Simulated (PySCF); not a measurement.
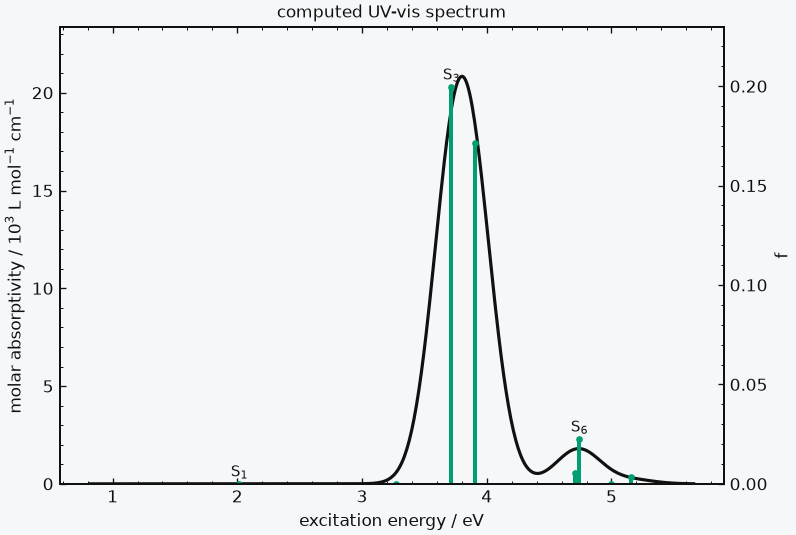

Computed absorption of C₅H₃ClS₂, SMILES S=c1ccscc1Cl. Vertical TDDFT excitations, B3LYP/def2-SVPD in PySCF, at a GFN2-xTB geometry (no frequency check), gas phase. The lowest 8 singlet states are shown; each is broadened by a Gaussian of 1/e half-width 0.25 eV. Sticks give oscillator strengths (right axis).

Does any vertical transition fall in the visible?

1 singlet level lies below 3.1 eV (beyond 400 nm), with f below 0.001, so absorption there is weak.

List the transitions behind the spectrum.

| state | E (eV) | λ (nm) | f | main character |
| --- | --- | --- | --- | --- |
| S1 | 2.02 | 615 | 0.000 | HOMO → LUMO (100 %) |
| S2 | 3.27 | 379 | 0.000 | HOMO → LUMO+1 (100 %) |
| S3 | 3.72 | 334 | 0.200 | HOMO−1 → LUMO (58 %) |
| S4 | 3.91 | 317 | 0.172 | HOMO−1 → LUMO+1 (61 %) |
| S5 | 4.70 | 264 | 0.005 | HOMO → LUMO+2 (79 %) |
| S6 | 4.74 | 261 | 0.023 | HOMO−2 → LUMO (81 %) |
| S7 | 5.00 | 248 | 0.000 | HOMO−1 → LUMO+2 (98 %) |
| S8 | 5.16 | 240 | 0.003 | HOMO → LUMO+3 (94 %) |

Note: the tight-binding geometry is rougher than a DFT one and adds to the error; core orbitals are frozen in the response.

The TDDFT B3LYP/def2-SVPD run behind this (11 atoms in its input) needed 52 s of wall time on one thread of Arm Neoverse N1, with a peak memory of 0.81 GiB. The host was shared with other jobs, which can slow a run.
